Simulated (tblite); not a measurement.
## GeBH$_{3}$O$_{4}$: geometry relaxation

The run: geometry relaxation of GeBH$_{3}$O$_{4}$, multiplicity 3. Method and program: GFN2-xTB geometry optimisation, gas phase (tblite 0.8.0).

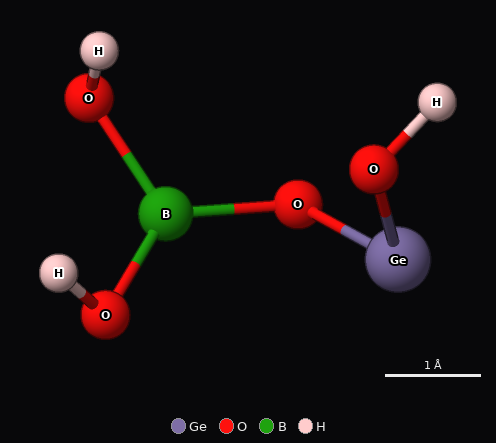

**Figure 1.** The structure as given in the input (ball-and-stick view, seen at a tilt). Sticks mark near contacts. Bond lengths as drawn: B–O 1.43 to 1.47 Å, Ge–O 1.77 to 1.79 Å and H–O 0.97 to 0.98 Å.

Input file
```
{"job": {"kind": "relax", "xc": "GFN2-xTB", "basis": "xTB"}, "charge": 0, "multiplicity": 3}
Ge     1.500275    -1.258735     0.260755
O      2.068940     0.346384     0.728797
O      0.144854    -1.146968    -0.908545
B     -0.998747    -0.466872    -0.395338
O     -1.471685    -0.524828     0.983713
O     -1.536746     0.637020    -1.209565
H      2.837233     0.605366     0.191170
H     -1.525986     0.400616     1.294668
H     -1.000188     1.411206    -0.959214
```

The first line tells a small driver script what to run in tblite; the rest is the geometry in Å.

Launch command:
```bash
OMP_NUM_THREADS=1 python <driver script> task.json out
```

The program's output
```
step      E/eV     max force
  0    -570.50432    2.722
  1    -570.79767    2.089
  2    -570.98722    2.016
  3    -571.06323    0.706
  4    -571.08943    0.587
  5    -571.18408    0.942
  6    -571.20597    0.632
  7    -571.28281    0.649
  8    -571.32014    0.252
  9    -571.32495    0.238
 10    -571.33396    0.388
 11    -571.34245    0.288
 12    -571.35369    0.285
 13    -571.35936    0.279
 14    -571.36552    0.254
 15    -571.37498    0.264
 16    -571.38216    0.255
 17    -571.39030    0.286
 18    -571.40671    0.407
 19    -571.42740    1.424
 20    -571.47302    0.844
 21    -571.54602    0.777
 22    -571.60866    1.935
 23    -571.53257    2.570
 24    -571.69544    0.868
 25    -571.71578    1.028
 26    -571.76550    1.036
 27    -571.77895    0.292
 28    -571.78624    0.288
 29    -571.79215    0.254
 30    -571.80020    0.246
 31    -571.80324    0.177
 32    -571.80470    0.108
 33    -571.80550    0.096
 34    -571.80668    0.112
 35    -571.80802    0.139
 36    -571.80926    0.127
 37    -571.81027    0.122
 38    -571.81158    0.141
 39    -571.81373    0.169
 40    -571.81685    0.193
 41    -571.82017    0.223
 42    -571.82225    0.129
 43    -571.82366    0.197
 44    -571.82499    0.130
 45    -571.82623    0.130
 46    -571.82786    0.137
 47    -571.82915    0.135
 48    -571.83015    0.090
 49    -571.83078    0.061
 50    -571.83128    0.065
 51    -571.83171    0.053
 52    -571.83212    0.055
 53    -571.83250    0.054
 54    -571.83296    0.060
 55    -571.83367    0.079
 56    -571.83468    0.083
 57    -571.83570    0.076
 58    -571.83639    0.063
 59    -571.83673    0.043
 60    -571.83691    0.029
 61    -571.83702    0.029
 62    -571.83713    0.030
 63    -571.83726    0.030
 64    -571.83747    0.037
 65    -571.83769    0.053
 66    -571.83795    0.051
 67    -571.83806    0.021
 68    -571.83810    0.026
 69    -571.83812    0.017
 70    -571.83815    0.014
 71    -571.83819    0.027
 72    -571.83823    0.032
 73    -571.83830    0.038
 74    -571.83838    0.033
 75    -571.83847    0.026
 76    -571.83853    0.019
 77    -571.83856    0.020
 78    -571.83860    0.031
 79    -571.83873    0.041
 80    -571.83898    0.058
 81    -571.83943    0.080
 82    -571.83998    0.075
 83    -571.84064    0.063
 84    -571.84129    0.101
 85    -571.84133    0.178
 86    -571.84193    0.186
 87    -571.84235    0.049
 88    -571.84281    0.052
 89    -571.83957    0.625
 90    -571.84396    0.079
 91    -571.84481    0.066
 92    -571.83110    1.043
 93    -571.84429    0.144
 94    -571.83820    0.321
 95    -571.84835    0.122
 96    -571.85144    0.177
 97    -571.84601    0.924
 98    -571.85659    0.236
 99    -571.85991    0.164
100    -571.86801    0.317
101    -571.86993    0.700
102    -571.88614    0.257
103    -571.89626    0.136
104    -571.90522    0.272
105    -571.91044    0.413
106    -571.91420    0.271
107    -571.91730    0.261
108    -571.91811    0.132
109    -571.91880    0.116
110    -571.91918    0.267
111    -571.92013    0.108
112    -571.92063    0.077
113    -571.92132    0.071
114    -571.92195    0.088
115    -571.92240    0.061
116    -571.92287    0.081
117    -571.92309    0.075
118    -571.92354    0.060
119    -571.92388    0.051
120    -571.92421    0.031
121    -571.92441    0.045
122    -571.92454    0.033
123    -571.92467    0.029
124    -571.92481    0.023
125    -571.92492    0.015
126    -571.92497    0.013
127    -571.92499    0.008
128    -571.92500    0.004
```

Trajectory as extended XYZ (Å, eV, eV/Å), 12 of the 27 frames kept, from step=0 to step=128
```
9
Properties=species:S:1:pos:R:3:forces:R:3 step=0 energy=-570.50432
Ge    1.5003   -1.2587    0.2608    0.0190  -1.2980   0.3500
O     2.0689    0.3464    0.7288    0.7590   0.9110  -0.3260
O     0.1449   -1.1470   -0.9085   -2.4330   1.1260   0.4710
B    -0.9987   -0.4669   -0.3953    0.0810   0.6480   0.3840
O    -1.4717   -0.5248    0.9837    1.4220   0.7330  -2.0190
O    -1.5367    0.6370   -1.2096    1.4470  -0.9710   1.3370
H     2.8372    0.6054    0.1912   -0.3700   0.1420   0.4140
H    -1.5260    0.4006    1.2947   -0.3970  -0.9110  -0.1260
H    -1.0002    1.4112   -0.9592   -0.5270  -0.3790  -0.4860
9
Properties=species:S:1:pos:R:3:forces:R:3 step=10 energy=-571.33396
Ge    1.4784   -1.4028    0.3138    0.0500  -0.0960  -0.0680
O     2.0707    0.3036    0.6570   -0.0760   0.1200   0.1560
O     0.0280   -1.1448   -0.8881   -0.0370   0.2480   0.0490
B    -0.8878   -0.3242   -0.3505    0.0860   0.1030   0.2360
O    -1.1542   -0.3941    0.9787    0.1740  -0.2110  -0.0090
O    -1.4868    0.6325   -1.1492   -0.2720  -0.2380  -0.1420
H     2.8499    0.6528    0.2208    0.0660  -0.1530  -0.0900
H    -1.8097    0.1942    1.3475   -0.1170   0.0720  -0.0600
H    -1.0705    1.4859   -1.1435    0.1260   0.1550  -0.0730
9
Properties=species:S:1:pos:R:3:forces:R:3 step=25 energy=-571.71578
Ge    1.5035   -1.3971    0.2971   -0.1830   0.1610  -0.1680
O     2.2871    0.1707    0.8136    0.1940   0.0370   0.0920
O     0.1551   -0.7016   -0.8751   -0.0340   0.1000  -0.0430
B    -0.8935   -0.1235   -0.2660   -0.1110  -0.2730   0.0310
O    -1.1846   -0.4633    1.0062   -0.1080   0.0490   0.2420
O    -1.6892    0.7893   -0.9064    0.8780   0.2640  -0.4660
H     2.9477    0.5201    0.2088    0.0040  -0.0420   0.0440
H    -1.9083    0.0518    1.3658   -0.0560  -0.1190   0.1220
H    -1.1998    1.1567   -1.6575   -0.5830  -0.1770   0.1460
9
Properties=species:S:1:pos:R:3:forces:R:3 step=35 energy=-571.80802
Ge    1.4975   -1.3536    0.2512   -0.0020   0.0310  -0.0180
O     2.4134    0.1118    0.8825   -0.0010  -0.0470   0.0140
O     0.1565   -0.6214   -0.8632    0.0480   0.0160  -0.0630
B    -0.9046   -0.0737   -0.2477   -0.0530   0.0380  -0.0120
O    -1.2116   -0.4554    1.0099    0.0330  -0.0190   0.0580
O    -1.6391    0.8736   -0.9013   -0.0140  -0.1240   0.0610
H     3.0046    0.4972    0.2325    0.0650   0.0070   0.0100
H    -1.9685   -0.0307    1.4099   -0.0720   0.0580  -0.0020
H    -1.3303    1.0554   -1.7873   -0.0040   0.0400  -0.0490
9
Properties=species:S:1:pos:R:3:forces:R:3 step=45 energy=-571.82623
Ge    1.5276   -1.3110    0.1797    0.0550   0.0110   0.0180
O     2.5521    0.0225    0.9272   -0.0640   0.0040   0.0160
O     0.1786   -0.4877   -0.8531   -0.0020   0.0090   0.0570
B    -0.9275   -0.0341   -0.2392   -0.0240   0.0000  -0.0440
O    -1.2223   -0.3979    1.0270   -0.0580   0.0320   0.0280
O    -1.7523    0.8089   -0.9240   -0.0370  -0.0500   0.0320
H     3.1652    0.4480    0.3238    0.0470  -0.0380  -0.0230
H    -2.0355   -0.0178    1.3658    0.0860  -0.0480   0.0200
H    -1.4680    0.9722   -1.8207   -0.0020   0.0790  -0.1030
9
Properties=species:S:1:pos:R:3:forces:R:3 step=60 energy=-571.83691
Ge    1.5184   -1.2442    0.1863    0.0110  -0.0030   0.0180
O     2.6023    0.0351    0.9395   -0.0250   0.0000  -0.0140
O     0.1884   -0.3861   -0.8487    0.0230  -0.0090  -0.0020
B    -0.9587   -0.0064   -0.2603    0.0000   0.0000   0.0160
O    -1.2139   -0.3686    1.0167    0.0000  -0.0240   0.0050
O    -1.8492    0.7456   -0.9658    0.0070   0.0230  -0.0080
H     3.3352    0.3241    0.3918    0.0260   0.0020  -0.0050
H    -2.0390   -0.0500    1.3827   -0.0150   0.0100  -0.0160
H    -1.5657    0.9537   -1.8559   -0.0250   0.0000   0.0060
9
Properties=species:S:1:pos:R:3:forces:R:3 step=70 energy=-571.83815
Ge    1.5151   -1.2371    0.2049    0.0050   0.0080   0.0010
O     2.5993    0.0598    0.9234    0.0010  -0.0020   0.0030
O     0.1932   -0.3852   -0.8472   -0.0030  -0.0070   0.0050
B    -0.9564   -0.0069   -0.2624    0.0010  -0.0080   0.0060
O    -1.2188   -0.3783    1.0114   -0.0040  -0.0040   0.0020
O    -1.8504    0.7488   -0.9590   -0.0110   0.0070   0.0010
H     3.3671    0.2986    0.3996    0.0100   0.0010  -0.0100
H    -2.0459   -0.0552    1.3694   -0.0100  -0.0010  -0.0010
H    -1.5852    0.9586   -1.8537    0.0110   0.0050  -0.0070
9
Properties=species:S:1:pos:R:3:forces:R:3 step=85 energy=-571.84133
Ge    1.5280   -1.1711    0.2948   -0.0090  -0.0110   0.0440
O     2.7083    0.1371    0.8131   -0.1120  -0.0070   0.1230
O     0.1909   -0.3466   -0.7314    0.0340   0.0030  -0.0450
B    -1.0057   -0.0140   -0.2211   -0.0490   0.0590  -0.0170
O    -1.3622   -0.4289    1.0141    0.0230  -0.0190   0.0080
O    -1.8465    0.7537   -0.9751    0.0340  -0.0720   0.0350
H     3.5151    0.2226    0.3083    0.1250   0.0040  -0.1270
H    -2.2174   -0.1269    1.3191   -0.0230   0.0060  -0.0150
H    -1.4925    0.9774   -1.8353   -0.0230   0.0360  -0.0070
9
Properties=species:S:1:pos:R:3:forces:R:3 step=95 energy=-571.84835
Ge    1.5192   -1.0791    0.4011    0.0300   0.0250   0.0660
O     2.8162    0.1902    0.7278   -0.0590  -0.0220   0.0640
O     0.2035   -0.2656   -0.6479   -0.0920   0.0270   0.0610
B    -1.0397   -0.0023   -0.2013    0.0560  -0.0290  -0.0200
O    -1.4453   -0.4588    1.0079    0.0490   0.0280  -0.0840
O    -1.8744    0.7249   -0.9975    0.0500   0.0030  -0.0630
H     3.6460    0.1049    0.2585    0.0330  -0.0190  -0.0870
H    -2.3304   -0.2015    1.2673    0.0080  -0.0050  -0.0330
H    -1.4771    0.9906   -1.8295   -0.0740  -0.0080   0.0970
9
Properties=species:S:1:pos:R:3:forces:R:3 step=105 energy=-571.91044
Ge    1.4409   -0.6182    0.8877   -0.0170   0.0860  -0.0830
O     3.0821    0.1427    0.5925    0.2130  -0.1500  -0.1740
O     0.2823    0.1274   -0.3967   -0.4030  -0.0650   0.0580
B    -1.0549    0.0725   -0.1941    0.2730   0.0850  -0.0340
O    -1.4921   -0.5262    0.9460    0.0160   0.0210  -0.0320
O    -1.9494    0.6042   -1.0771    0.1850  -0.0970   0.1240
H     3.6935   -0.3186    0.0006   -0.2640   0.1200   0.2020
H    -2.4413   -0.4897    1.0678   -0.0070  -0.0560   0.0250
H    -1.5433    1.0091   -1.8402    0.0060   0.0550  -0.0850
9
Properties=species:S:1:pos:R:3:forces:R:3 step=120 energy=-571.92421
Ge    1.4131   -0.4529    0.9713   -0.0260   0.0060  -0.0130
O     3.1119    0.1083    0.5794   -0.0080   0.0030  -0.0120
O     0.2848    0.2393   -0.3657   -0.0070   0.0090   0.0060
B    -1.0398    0.1121   -0.1913    0.0050  -0.0230  -0.0150
O    -1.4527   -0.5267    0.9380    0.0010   0.0070   0.0070
O    -1.9421    0.5789   -1.0961    0.0270  -0.0040  -0.0150
H     3.5992   -0.4522   -0.0285    0.0150  -0.0050   0.0070
H    -2.4014   -0.6061    1.0412   -0.0020   0.0030   0.0030
H    -1.5551    1.0025   -1.8618   -0.0060   0.0030   0.0300
9
Properties=species:S:1:pos:R:3:forces:R:3 step=128 energy=-571.92500
Ge    1.4077   -0.4334    0.9644    0.0000   0.0000   0.0000
O     3.1076    0.1177    0.5623    0.0030  -0.0010  -0.0020
O     0.2802    0.2444   -0.3777    0.0020  -0.0010   0.0000
B    -1.0422    0.1074   -0.1979   -0.0010   0.0030   0.0000
O    -1.4461   -0.5266    0.9375    0.0020  -0.0010  -0.0020
O    -1.9494    0.5695   -1.0993    0.0010  -0.0010   0.0000
H     3.6198   -0.4748    0.0074   -0.0020   0.0020   0.0020
H    -2.3939   -0.6094    1.0473   -0.0030   0.0000   0.0020
H    -1.5657    1.0083   -1.8575   -0.0010   0.0000   0.0010
```

Key numbers

- outcome: converged
- total energy: −571.9250 eV
- hardware: 1 CPU thread, shared host
- wall time: 2.1 s
- peak memory: 0.18 GiB

Hardware used: one thread of Arm Neoverse V1. The machine was shared with other jobs.
